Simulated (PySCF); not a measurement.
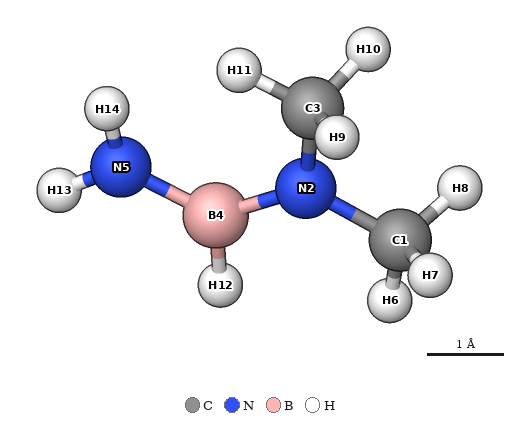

The structure as given in the input (ball-and-stick view, seen at a tilt; atoms are numbered from 1 in the order of the input). Bond lengths as drawn: B–H 1.21 Å, B–N 1.41 to 1.42 Å, C–H 1.10 to 1.11 Å, C–N 1.44 Å and H–N 1.01 Å.

# Two runs on C2H9BN2

System: C2H9BN2, SMILES CN(C)BN.
Method of the first run: GIAO PBE0/6-31G* NMR shielding, non-relativistic, gas phase (PySCF 2.14.0).

The geometry comes from this level: PBE0-D3(BJ)/def2-SVP. Text and figures count atoms from 1; the logs count them from 0 in places.

**Input file, the first run**
```
{"job": {"kind": "nmr", "xc": "PBE0", "basis": "6-31G*", "pop": true}, "charge": 0, "multiplicity": 1}
C     -1.369869    -1.054164     0.043768
N     -0.279832    -0.147044     0.280519
C     -0.676342     1.084592     0.903234
B      1.053385    -0.470183    -0.079734
N      2.166867     0.370644     0.135047
H     -1.000735    -1.968220    -0.439330
H     -2.141899    -0.607171    -0.612546
H     -1.875673    -1.344361     0.985309
H     -1.402125     1.643837     0.281567
H     -1.157823     0.911874     1.885035
H      0.185482     1.744192     1.072499
H      1.249811    -1.544473    -0.607473
H      3.091259     0.089408    -0.153812
H      2.137218     1.286823     0.559323
```

The first line tells a small driver script what to run in PySCF; the rest is the geometry in Å.

Command:
```bash
OMP_NUM_THREADS=1 python <driver script> task.json out
```

Hardware: 1 CPU thread, shared host.

**Output (the first run)**
```
coarse grid: 10968 points
cycle   1  E = -215.7699499596  dE =  3.766e-01  |g| = 4.434e-01  |ddm| = 3.182e+00
cycle   2  E = -215.7629464160  dE =  7.004e-03  |g| = 4.929e-01  |ddm| = 8.903e-01
cycle   3  E = -215.8197630296  dE = -5.682e-02  |g| = 5.419e-02  |ddm| = 4.713e-01
cycle   4  E = -215.8203794281  dE = -6.164e-04  |g| = 1.641e-02  |ddm| = 5.143e-02
cycle   5  E = -215.8204443559  dE = -6.493e-05  |g| = 3.117e-03  |ddm| = 1.454e-02
cycle   6  E = -215.8204459478  dE = -1.592e-06  |g| = 1.554e-03  |ddm| = 3.095e-03
final grid: 103960 points
cycle   7  E = -215.7780143921  dE = -1.831e-05  |g| = 8.860e-03  |ddm| = 1.855e-02
cycle   8  E = -215.7780067020  dE =  7.690e-06  |g| = 1.082e-02  |ddm| = 1.584e-02
cycle   9  E = -215.7780333993  dE = -2.670e-05  |g| = 7.270e-04  |ddm| = 8.158e-03
cycle  10  E = -215.7780335286  dE = -1.294e-07  |g| = 1.598e-04  |ddm| = 6.976e-04
cycle  11  E = -215.7780335336  dE = -4.921e-09  |g| = 6.701e-05  |ddm| = 1.712e-04
cycle  12  E = -215.7780335346  dE = -9.889e-10  |g| = 1.927e-05  |ddm| = 6.302e-05
converged SCF energy = -215.7780335346

GIAO shielding tensors (ppm)
atom      isotropic    diamagn.    paramagn.     s11        s22        s33       span
  0 C      152.181     245.441     -93.260    129.459    135.516    191.569     62.110
  1 N      202.812     313.729    -110.917    137.127    232.906    238.402    101.275
  2 C      159.989     246.305     -86.316    137.974    151.949    190.043     52.069
  3 B       91.447     199.782    -108.336     64.815     94.416    115.109     50.294
  4 N      207.112     320.029    -112.917    157.170    228.521    235.646     78.476
  5 H       28.969      29.596      -0.627     25.006     27.921     33.981      8.975
  6 H       29.540      29.319       0.221     25.789     27.395     35.437      9.647
  7 H       29.531      29.078       0.454     25.751     27.405     35.438      9.687
  8 H       29.785      29.634       0.151     26.009     27.452     35.895      9.887
  9 H       29.795      29.381       0.414     26.038     27.462     35.887      9.849
 10 H       29.345      31.292      -1.947     24.225     30.158     33.652      9.428
 11 H       27.622      31.871      -4.249     25.145     28.478     29.241      4.096
 12 H       30.072      29.371       0.701     24.377     27.029     38.811     14.434
 13 H       30.421      31.152      -0.730     24.073     29.649     37.543     13.470
```

For the second run the input was changed thus:
```diff
-"basis": "6-31G*"
+"basis": "aug-cc-pVDZ"
```

Predict how the results change.

The total energy of the second run is 23.0 kcal/mol lower, which measures the change of settings and not a stability. The HOMO goes from −5.92 to −6.23 eV. The LUMO goes from 2.49 to −0.12 eV. The dipole moment goes from 1.33 to 1.17 D. Of all shieldings, the largest change is that of B4, by −6.0 ppm. Diffuse functions give room to the loosely bound empty orbitals, which lowers the LUMO. The number of SCF iterations is the same. The basis functions go from 88 to 196.

**Output (the second run)**
```
coarse grid: 10968 points
cycle   1  E = -215.7567036097  dE =  3.894e-01  |g| = 4.295e-01  |ddm| = 8.258e+00
cycle   2  E = -215.7371981513  dE =  1.951e-02  |g| = 5.307e-01  |ddm| = 1.735e+00
cycle   3  E = -215.8041611650  dE = -6.696e-02  |g| = 5.329e-02  |ddm| = 8.239e-01
cycle   4  E = -215.8047444783  dE = -5.833e-04  |g| = 1.861e-02  |ddm| = 1.125e-01
cycle   5  E = -215.8048292633  dE = -8.479e-05  |g| = 2.710e-03  |ddm| = 4.255e-02
cycle   6  E = -215.8048306872  dE = -1.424e-06  |g| = 1.186e-03  |ddm| = 6.469e-03
final grid: 103960 points
cycle   7  E = -215.8146669359  dE = -2.657e-05  |g| = 8.896e-03  |ddm| = 1.465e-01
cycle   8  E = -215.8146567619  dE =  1.017e-05  |g| = 1.126e-02  |ddm| = 3.475e-02
cycle   9  E = -215.8146862106  dE = -2.945e-05  |g| = 8.318e-04  |ddm| = 1.720e-02
cycle  10  E = -215.8146863674  dE = -1.567e-07  |g| = 1.604e-04  |ddm| = 1.638e-03
cycle  11  E = -215.8146863727  dE = -5.331e-09  |g| = 4.202e-05  |ddm| = 3.822e-04
cycle  12  E = -215.8146863731  dE = -4.272e-10  |g| = 1.221e-05  |ddm| = 1.139e-04
converged SCF energy = -215.8146863731

GIAO shielding tensors (ppm)
atom      isotropic    diamagn.    paramagn.     s11        s22        s33       span
  0 C      152.916     204.961     -52.046    128.326    135.978    194.442     66.116
  1 N      199.016     271.653     -72.636    125.532    233.639    237.877    112.346
  2 C      161.971     205.211     -43.240    138.909    153.723    193.281     54.372
  3 B       85.442     218.012    -132.569     55.966     90.136    110.225     54.258
  4 N      211.760     277.190     -65.430    159.151    234.406    241.724     82.573
  5 H       28.187      30.949      -2.762     24.369     27.228     32.965      8.596
  6 H       28.765      25.168       3.597     25.001     26.537     34.758      9.757
  7 H       28.758      25.422       3.336     24.964     26.551     34.760      9.796
  8 H       29.053      23.769       5.284     25.076     26.735     35.349     10.273
  9 H       29.063      23.840       5.224     25.115     26.738     35.336     10.221
 10 H       28.520      31.804      -3.284     23.697     29.127     32.736      9.039
 11 H       27.131      26.292       0.838     24.532     28.034     28.826      4.295
 12 H       29.108      33.749      -4.641     23.693     26.184     37.447     13.755
 13 H       29.411      29.773      -0.362     23.492     28.444     36.298     12.806
```

**The two runs side by side**

| quantity | the first run | the second run |
| --- | --- | --- |
| outcome | converged | converged |
| total energy (hartree) | −215.778034 | −215.814686 |
| HOMO (eV) | −5.92 | −6.23 |
| LUMO (eV) | 2.49 | −0.12 |
| dipole moment (D) | 1.33 | 1.17 |
| shielding of N2 (ppm) | 202.8 | 199.0 |
| shielding of C3 (ppm) | 160.0 | 162.0 |
| shielding of B4 (ppm) | 91.4 | 85.4 |
| shielding of N5 (ppm) | 207.1 | 211.8 |
| shielding of H11 (ppm) | 29.3 | 28.5 |
| shielding of H13 (ppm) | 30.1 | 29.1 |
| shielding of H14 (ppm) | 30.4 | 29.4 |
| SCF iterations | 12 | 12 |
| basis functions | 88 | 196 |
| wall time (shared host) | 10 s | 28 s |

Hardware for the timed runs behind this: one thread of Arm Neoverse N1. The machines were shared with other jobs.
